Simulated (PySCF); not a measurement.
# C6H12O: NMR shielding calculation

C6H12O (3-hexanone), SMILES CCCC(=O)CC, computed with GIAO PBE0/pcSseg-1 NMR shielding, non-relativistic, gas phase (PySCF 2.14.0).

The geometry comes from this level: GFN2-xTB, MD frame at 625 fs, 300 K. It belongs to a series of runs on one base structure; here: MD frame at 625 fs, 300 K. Figures and captions count atoms from 1; the log counts them from 0 in places.

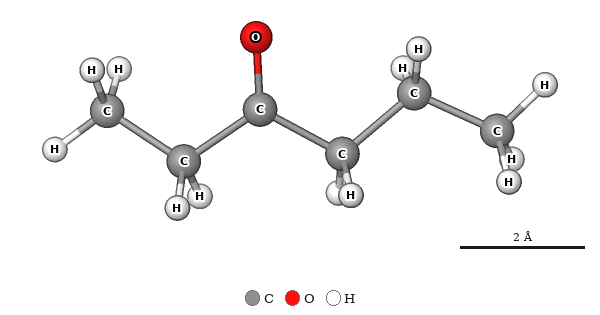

*The structure (ball-and-stick view, seen on its broad side).*

## The input
```
{"job": {"kind": "nmr", "xc": "PBE0", "basis": "pcSseg-1", "pop": false}, "charge": 0, "multiplicity": 1}
C      3.323100     0.910800    -0.040800
C      1.922100     0.991900     0.431900
C      1.038000    -0.222200     0.074600
C     -0.341400    -0.146500     0.739600
O     -0.559100     0.580200     1.680000
C     -1.452800    -0.928600    -0.002200
C     -2.852900    -0.501900     0.379200
H      3.426100     1.189000    -1.120700
H      3.958200     1.632900     0.472600
H      3.824100    -0.095600     0.028700
H      2.019300     1.135600     1.459000
H      1.470300     1.800000    -0.063700
H      0.906500    -0.227300    -1.003600
H      1.475300    -1.173600     0.310900
H     -1.251300    -1.957500     0.123100
H     -1.284700    -0.786600    -1.062500
H     -3.022200    -0.558600     1.481400
H     -3.592000    -1.112100    -0.111200
H     -2.971600     0.544400     0.131200
```

The first line tells a small driver script what to run in PySCF; the rest is the geometry in Å.

Launch command:
```bash
OMP_NUM_THREADS=1 python <driver script> task.json out
```

## Log
```
coarse grid: 15048 points
cycle   1  E = -310.4690625714  dE =  7.417e-01  |g| = 8.314e-01  |ddm| = 3.694e+00
cycle   2  E = -310.0913369255  dE =  3.777e-01  |g| = 1.630e+00  |ddm| = 2.319e+00
cycle   3  E = -310.6070958676  dE = -5.158e-01  |g| = 1.950e-01  |ddm| = 1.794e+00
cycle   4  E = -310.6156785885  dE = -8.583e-03  |g| = 5.478e-02  |ddm| = 1.914e-01
cycle   5  E = -310.6163260840  dE = -6.475e-04  |g| = 1.038e-02  |ddm| = 4.938e-02
cycle   6  E = -310.6163484702  dE = -2.239e-05  |g| = 3.578e-03  |ddm| = 1.114e-02
cycle   7  E = -310.6163512081  dE = -2.738e-06  |g| = 7.810e-04  |ddm| = 4.459e-03
final grid: 142920 points
cycle   8  E = -310.6691911324  dE = -3.090e-05  |g| = 1.333e-02  |ddm| = 3.011e-02
cycle   9  E = -310.6691160106  dE =  7.512e-05  |g| = 2.398e-02  |ddm| = 2.724e-02
cycle  10  E = -310.6692264719  dE = -1.105e-04  |g| = 3.111e-03  |ddm| = 1.929e-02
cycle  11  E = -310.6692285134  dE = -2.042e-06  |g| = 1.653e-04  |ddm| = 2.423e-03
cycle  12  E = -310.6692285182  dE = -4.778e-09  |g| = 9.579e-05  |ddm| = 3.010e-04
cycle  13  E = -310.6692285204  dE = -2.243e-09  |g| = 1.362e-05  |ddm| = 1.063e-04
cycle  14  E = -310.6692285205  dE = -4.650e-11  |g| = 2.919e-06  |ddm| = 1.677e-05
```

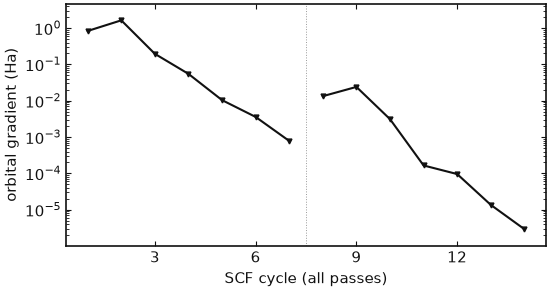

*Convergence of the self-consistent field: orbital gradient against the SCF cycle. The dotted line marks the change from a coarse to the final integration grid.*

The first 7 cycles use a coarse grid, the final grid takes over at cycle 8, and the field converges after 14 cycles in all.

```
converged SCF energy = -310.6692285205

GIAO shielding tensors (ppm)
atom      isotropic    diamagn.    paramagn.     s11        s22        s33       span
  0 C      169.910     242.252     -72.342    154.542    166.234    188.952     34.410
  1 C      173.824     243.860     -70.036    158.984    177.936    184.552     25.568
  2 C      138.124     256.331    -118.207    114.853    117.416    182.103     67.250
  3 C      -31.042     252.599    -283.641   -114.844    -73.302     95.019    209.864
  4 O     -330.380     401.936    -732.316   -943.517   -439.237    391.613   1335.130
  5 C      146.934     255.235    -108.301    117.273    137.295    186.234     68.960
  6 C      178.398     244.634     -66.236    173.875    175.702    185.617     11.742
  7 H       30.026      27.400       2.626     25.882     27.742     36.453     10.571
  8 H       30.288      25.889       4.399     25.364     27.969     37.530     12.166
  9 H       30.168      26.885       3.283     25.984     28.364     36.157     10.173
 10 H       30.627      32.677      -2.050     23.629     31.600     36.654     13.025
 11 H       31.364      32.798      -1.435     26.335     31.351     36.405     10.070
 12 H       29.506      35.576      -6.070     25.436     28.993     34.090      8.653
 13 H       30.043      33.897      -3.854     26.863     30.602     32.663      5.800
 14 H       30.068      33.075      -3.007     26.338     30.712     33.155      6.817
 15 H       29.633      34.463      -4.831     25.134     29.897     33.867      8.733
 16 H       29.579      28.040       1.539     25.290     27.721     35.726     10.436
 17 H       31.072      27.471       3.600     26.281     28.679     38.257     11.976
 18 H       30.861      29.898       0.963     26.668     29.034     36.882     10.215
```

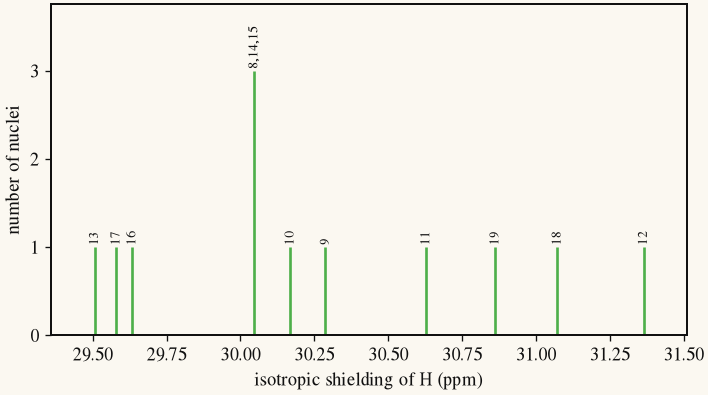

*Isotropic shieldings of the hydrogen nuclei in this fixed geometry, labelled by atom number; shielding grows to the right, so chemical shift grows to the left.*

The least shielded is H13 (29.5 ppm), the most shielded H12 (31.4 ppm).

## Key numbers

| quantity | value |
| --- | --- |
| outcome | converged |
| total energy | −310.669229 hartree |
| HOMO | −7.14 eV |
| LUMO | −0.28 eV |
| dipole moment | 2.64 D |
| isotropic shielding, C | −31.0 to 178.4 ppm |
| isotropic shielding, O | −330.4 ppm |
| isotropic shielding, H | 29.5 to 31.4 ppm |
| hardware | 1 CPU thread, shared host |
| wall time | 69 s |
| peak memory | 0.87 GiB |

Hardware used: one thread of Intel Xeon at 2.5 GHz. The machine was shared with other jobs.
